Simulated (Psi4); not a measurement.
**GeNH₃: field calculation**

GeNH₃, SMILES [NH2][GeH], computed with SOGGA11-X/aug-pcseg-2, RKS, dispersion D3(0), in an applied electric field (Psi4 1.11).

The geometry comes from this level: PBE0-D4/def2-TZVP.

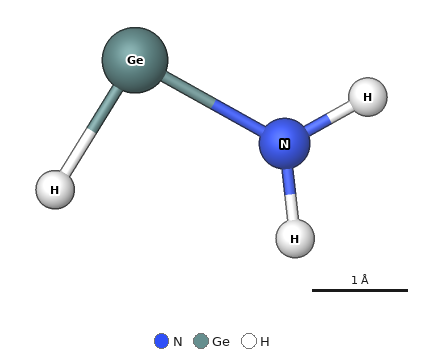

The input geometry (ball-and-stick view, seen on its broad side). Sticks mark near contacts. Bond lengths as drawn: Ge–H 1.60 Å, Ge–N 1.82 Å and H–N 1.01 Å.

**The input (calc.py)**
```python
import psi4

psi4.set_memory(1600000000)
psi4.set_num_threads(1)
psi4.set_output_file('run.log', False)

mol = psi4.geometry("""
0 1
N     -0.15892597    -1.13799307     0.18405932
Ge     1.86856119     1.61269227     0.49095085
H      0.34128454    -2.83836864     0.87928957
H     -1.86138023    -1.17181917    -0.66612846
H     -0.09505322     3.39621579    -0.96621697
units bohr
symmetry c1
no_reorient
no_com
""")

psi4.set_options({
    'reference': 'rks',
    'perturb_h': True,
    'perturb_with': 'dipole',
    'perturb_dipole': [0.002, 0.0, 0.0],
})

energy_value = psi4.energy('sogga11-x-d3zero/aug-pcseg-2', molecule=mol)
print(f'total energy {energy_value:.8f} hartree = {energy_value * 27.211386:.5f} eV')
for k, v in sorted(psi4.core.scalar_variables().items()):
    print(f'{k:45s} {v:18.10f}')
```

Hardware: 1 thread of AMD EPYC (Zen 5), 16 GiB of memory available, shared host.

Run as:
```bash
python calc.py
```

**Log**
```
h
    h
    h

    -----------------------------------------------------------------------

    Memory:     1.5 GiB
    Threads:    1
                ecpint, einsums, f̶o̶r̶t̶e̶, gauxc, gcp, g̶d̶m̶a̶, geometric, g̶p̶u̶_̶d̶f̶c̶c̶,
                i̶n̶t̶e̶g̶r̶a̶t̶o̶r̶x̶x̶, i̶p̶i̶, libefp, m̶d̶i̶, m̶p̶2̶d̶, m̶r̶c̶c̶, ooo,
                o̶p̶e̶n̶f̶e̶r̶m̶i̶o̶n̶p̶s̶i̶4̶, pcmsolver, p̶s̶i̶4̶f̶o̶c̶k̶c̶i̶, p̶s̶i̶x̶a̶s̶,
                p̶y̶e̶i̶n̶s̶u̶m̶s̶, r̶e̶s̶p̶, s̶i̶m̶i̶n̶t̶, s̶n̶s̶m̶p̶2̶,
                v̶2̶r̶d̶m̶_̶c̶a̶s̶s̶c̶f̶

   => Loading Basis Set <=

    Name: AUG-PCSEG-2
    Role: ORBITAL
    Keyword: BASIS

   => SOGGA11-X-D3: Empirical Dispersion <=

        s6 =       1.000000
        s8 =       1.815100
       sr6 =       1.543100
    alpha6 =      14.000000
       sr8 =       1.000000

         ---------------------------------------------------------
                                   SCF
                              RKS Reference
                        1 Threads,   1525 MiB Core
         ---------------------------------------------------------

  ==> Geometry <==

    Molecular point group: c1
    Full point group: C1

    Geometry (in Bohr), charge = 0, multiplicity = 1:

       Center              X                  Y                   Z               Mass
    ------------   -----------------  -----------------  -----------------  -----------------
         N           -0.158925970000    -1.137993070000     0.184059320000    14.003074004430
         GE           1.868561190000     1.612692270000     0.490950850000    73.921177761000
         H            0.341284540000    -2.838368640000     0.879289570000     1.007825032230
         H           -1.861380230000    -1.171819170000    -0.666128460000     1.007825032230
         H           -0.095053220000     3.396215790000    -0.966216970000     1.007825032230

  Running in c1 symmetry.

  Rotational constants: A =      2.39527  B =      0.12313  C =      0.11711 [cm^-1]
  Rotational constants: A =  71808.32847  B =   3691.24831  C =   3510.97088 [MHz]
  Nuclear repulsion =   98.948893702063032

  Charge       = 0
  Multiplicity = 1
  Electrons    = 42
  Nalpha       = 21
  Nbeta        = 21

  ==> Algorithm <==

  SCF Algorithm Type is DF.
  DIIS enabled.
  MOM disabled.
  Fractional occupation disabled.
  Guess Type is SAD.
  Energy threshold   = 1.00e-06
  Density threshold  = 1.00e-06
  Integral threshold = 1.00e-12

  ==> Primary Basis <==

  Basis Set: AUG-PCSEG-2
    Blend: AUG-PCSEG-2
    Number of shells: 60
    Number of basis functions: 174
    Number of Cartesian functions: 199
    Spherical Harmonics?: true
    Max angular momentum: 3

  ==> DFT Potential <==

   => LibXC <=

    Version 7.1.2

   => Composite Functional: SOGGA11-X-D3ZERO2B <=

   SOGGA11-X Hybrid Exchange-Correlation Functional

    Deriv               =              1
    GGA                 =           TRUE
    Meta                =          FALSE

    Exchange Hybrid     =           TRUE
    MP2 Hybrid          =          FALSE

   => Exchange Functionals <=

    1.0000   XC_HYB_GGA_X_SOGGA11_X

   => Exact (HF) Exchange <=

    0.4015               HF

   => Correlation Functionals <=

    1.0000   XC_GGA_C_SOGGA11_X

   => LibXC Density Thresholds  <==

    XC_GGA_C_SOGGA11_X:  1.00E-14
    XC_HYB_GGA_X_SOGGA11_X:  1.00E-15

   => Molecular Quadrature <=

    Radial Scheme          =       TREUTLER
    Pruning Scheme         =           NONE
    Nuclear Scheme         =       TREUTLER

    Blocking Scheme        =         OCTREE
    BS radius alpha        =              1
    Pruning alpha          =              1
    Radial Points          =             75
    Spherical Points       =            302
    Total Points           =         110397
    Total Blocks           =            871
    Max Points             =            256
    Max Functions          =            174
    Weights Tolerance      =       1.00E-15

   => Loading Basis Set <=

    Name: (AUG-PCSEG-2 AUX)
    Role: JKFIT
    Keyword: DF_BASIS_SCF

  ==> Integral Setup <==

  DFHelper Memory: AOs need 0.098 GiB; user supplied 0.616 GiB.
  SCF_SUBTYPE=INCORE selected. In-core MEM_DF algorithm will be used.
  Using in-core AOs.

  ==> MemDFJK: Density-Fitted J/K Matrices <==

    J tasked:                   Yes
    K tasked:                   Yes
    wK tasked:                   No
    Memory [MiB]:               631
    Algorithm:                 Core
    Schwarz Cutoff:           1E-12
    Mask sparsity (%):       0.2973
    Fitting Condition:        1E-10

   => Auxiliary Basis Set <=

  Basis Set: (AUG-PCSEG-2 AUX)
    Blend: DEF2-UNIVERSAL-JKFIT
    Number of shells: 103
    Number of basis functions: 397
    Number of Cartesian functions: 524
    Spherical Harmonics?: true
    Max angular momentum: 5

  Cached 100.0% of DFT collocation blocks in 0.501 [GiB].

  Perturbing V by 0.002000 mu(x).
  Minimum eigenvalue in the overlap matrix is 6.8337841127E-05.
  Reciprocal condition number of the overlap matrix is 6.7386243294E-06.
    Using symmetric orthogonalization.

  ==> Pre-Iterations <==

  SCF Guess: Superposition of Atomic Densities via on-the-fly atomic UHF (no occupation information).

   -------------------------
    Irrep   Nso     Nmo
   -------------------------
     A        174     174
   -------------------------
    Total     174     174
   -------------------------

  ==> Iterations <==

                           Total Energy        Delta E     RMS |[F,P]|

   @DF-RKS iter SAD: -2129.73576594668612   -2.12974e+03   0.00000e+00
   @DF-RKS iter   1: -2132.51057399062756   -2.77481e+00   1.18699e-02 DIIS/ADIIS
   @DF-RKS iter   2: -2132.23167553957228    2.78898e-01   1.56177e-02 DIIS/ADIIS
   @DF-RKS iter   3: -2133.60622440514453   -1.37455e+00   2.95085e-04 DIIS/ADIIS
   @DF-RKS iter   4: -2133.60735679771278   -1.13239e-03   2.10260e-04 DIIS/ADIIS
   @DF-RKS iter   5: -2133.60792914975309   -5.72352e-04   9.76451e-05 DIIS
   @DF-RKS iter   6: -2133.60805404350731   -1.24894e-04   7.95311e-06 DIIS
   @DF-RKS iter   7: -2133.60805536339558   -1.31989e-06   1.94556e-06 DIIS
   @DF-RKS iter   8: -2133.60805543488277   -7.14872e-08   4.36507e-07 DIIS
  Energy and wave function converged.

  ==> Post-Iterations <==

   Electrons on quadrature grid:
      Ntotal   =   42.0000119388 ; deviation = 1.194e-05

    Orbital Energies [Eh]
    ---------------------

    Doubly Occupied:

       1A   -400.326952     2A    -50.283281     3A    -44.676624
       4A    -44.674396     5A    -44.673349     6A    -14.642443
       7A     -6.450490     8A     -4.574306     9A     -4.567487
      10A     -4.563479    11A     -1.309693    12A     -1.306822
      13A     -1.302921    14A     -1.301068    15A     -1.296550
      16A     -0.937852    17A     -0.575219    18A     -0.550992
      19A     -0.394949    20A     -0.329044    21A     -0.270458

    Virtual:

      22A     -0.052598    23A     -0.012041    24A     -0.002438
      25A      0.011738    26A      0.020651    27A      0.027297
      28A      0.036715    29A      0.053082    30A      0.062109
      31A      0.076305    32A      0.077108    33A      0.077791
      34A      0.087232    35A      0.096305    36A      0.106714
      37A      0.113235    38A      0.130675    39A      0.140528
      40A      0.143416    41A      0.151189    42A      0.153955
      43A      0.169281    44A      0.185528    45A      0.196746
      46A      0.200536    47A      0.211537    48A      0.216883
      49A      0.227613    50A      0.233658    51A      0.255414
      52A      0.263277    53A      0.268328    54A      0.281151
      55A      0.287253    56A      0.288010    57A      0.290687
      58A      0.295969    59A      0.296913    60A      0.309146
      61A      0.334365    62A      0.335389    63A      0.349979
      64A      0.353852    65A      0.361325    66A      0.362407
      67A      0.381652    68A      0.386239    69A      0.388441
      70A      0.395333    71A      0.417864    72A      0.430528
      73A      0.440526    74A      0.446220    75A      0.462459
      76A      0.470017    77A      0.480787    78A      0.485453
      79A      0.497586    80A      0.507253    81A      0.532927
      82A      0.545117    83A      0.566353    84A      0.566726
      85A      0.602964    86A      0.650843    87A      0.665273
      88A      0.669974    89A      0.701609    90A      0.702706
      91A      0.714187    92A      0.716122    93A      0.735051
      94A      0.740458    95A      0.750027    96A      0.773959
      97A      0.795200    98A      0.838010    99A      0.858632
     100A      0.888684   101A      1.019605   102A      1.037054
     103A      1.095261   104A      1.166201   105A      1.175431
     106A      1.203265   107A      1.253483   108A      1.256904
     109A      1.297699   110A      1.300063   111A      1.364119
     112A      1.405448   113A      1.445952   114A      1.459247
     115A      1.466007   116A      1.485625   117A      1.535248
     118A      1.550979   119A      1.595276   120A      1.613852
     121A      1.682999   122A      1.722857   123A      1.764811
     124A      1.788427   125A      1.872688   126A      1.883021
     127A      1.925769   128A      1.995973   129A      2.010889
     130A      2.181420   131A      2.195735   132A      2.283953
     133A      2.314448   134A      2.365871   135A      3.089164
     136A      3.169328   137A      3.556856   138A      3.592659
     139A      3.610654   140A      3.887605   141A      3.893665
     142A      3.925340   143A      3.971899   144A      4.004850
     145A      4.086076   146A      4.122267   147A      4.171848
     148A      4.238707   149A      4.356073   150A      4.534613
     151A      4.562610   152A      4.594997   153A      4.598647
     154A      4.704558   155A      4.712045   156A      4.780738
     157A      4.826594   158A      4.922284   159A      5.010035
     160A      5.189094   161A      5.251595   162A      5.309730
     163A      5.368459   164A      5.427295   165A      5.714053
     166A      5.790666   167A      5.791960   168A      5.811944
     169A      6.027535   170A      6.399181   171A      6.437949
     172A      6.567704   173A      6.767339   174A      7.032326

    Final Occupation by Irrep:
              A
    DOCC [    21 ]
    NA   [    21 ]
    NB   [    21 ]

  @DF-RKS Final Energy: -2133.60805543488277

   => Energetics <=

    Nuclear Repulsion Energy =             98.9488937020630317
    One-Electron Energy =               -3169.8082102989128543
    Two-Electron Energy =                 990.2086924204772913
    DFT Exchange-Correlation Energy =     -52.9567973331823652
    Empirical Dispersion Energy =          -0.0006339253277116
    VV10 Nonlocal Energy =                  0.0000000000000000
    Total Energy =                      -2133.6080554348827718

Computation Completed

Properties will be evaluated at   0.000000,   0.000000,   0.000000 [a0]

Properties computed using the SCF density matrix

 Multipole Moments:

 ------------------------------------------------------------------------------------
     Multipole            Electronic (a.u.)      Nuclear  (a.u.)        Total (a.u.)
 ------------------------------------------------------------------------------------

 L = 1.  Multiply by 2.5417464519 to convert [e a0] to [Debye]
 Dipole X            :        -57.4480134           57.0663274           -0.3816860
 Dipole Y            :        -43.4973866           43.0262291           -0.4711574
 Dipole Z            :        -16.2773375           16.2457866           -0.0315509
 Magnitude           :                                                    0.6071812

 ------------------------------------------------------------------------------------

	total time  =          6 seconds =       0.10 minutes
```

**Standard output**
```
total energy -2133.60805543 hartree = -58058.43237 eV
CURRENT ENERGY                                  -2133.6080554349
CURRENT REFERENCE ENERGY                        -2133.6080554349
DD SOLVATION ENERGY                                 0.0000000000
DFT FUNCTIONAL TOTAL ENERGY                     -2133.6074215096
DFT TOTAL ENERGY                                -2133.6080554349
DFT VV10 ENERGY                                     0.0000000000
DFT XC ENERGY                                     -52.9567973332
DISPERSION CORRECTION ENERGY                       -0.0006339253
GRID ELECTRONS ALPHA                               21.0000059694
GRID ELECTRONS BETA                                21.0000059694
GRID ELECTRONS TOTAL                               42.0000119388
NUCLEAR REPULSION ENERGY                           98.9488937021
ONE-ELECTRON ENERGY                             -3169.8082102989
PCM POLARIZATION ENERGY                             0.0000000000
PE ENERGY                                           0.0000000000
SCF ITERATION ENERGY                            -2133.6080554349
SCF ITERATIONS                                      8.0000000000
SCF TOTAL ENERGY                                -2133.6080554349
SOGGA11-X-D3 DISPERSION CORRECTION ENERGY          -0.0006339253
TWO-ELECTRON ENERGY                               990.2086924205
XC GRID RADIAL POINTS                              75.0000000000
XC GRID SPHERICAL POINTS                          302.0000000000
XC GRID TOTAL POINTS                           110397.0000000000
```

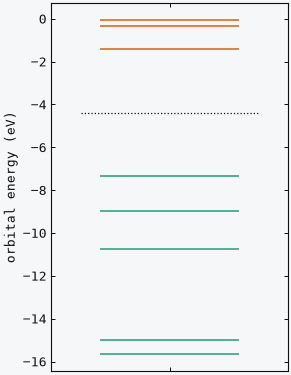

Orbital energies near the frontier; the dotted line parts filled from empty levels, and levels within 0.02 eV of each other stand side by side. Highest filled −7.36 eV, lowest empty −1.43 eV, 5.93 eV apart.

**Results in brief**

- outcome: converged
- total energy: −2133.608055 hartree
- dispersion energy: −0.000634 hartree
- basis functions: 174
- HOMO: −7.36 eV
- LUMO: −1.43 eV
- dipole moment: 1.54 D
- wall time: 7.2 s
- peak memory: 0.83 GiB
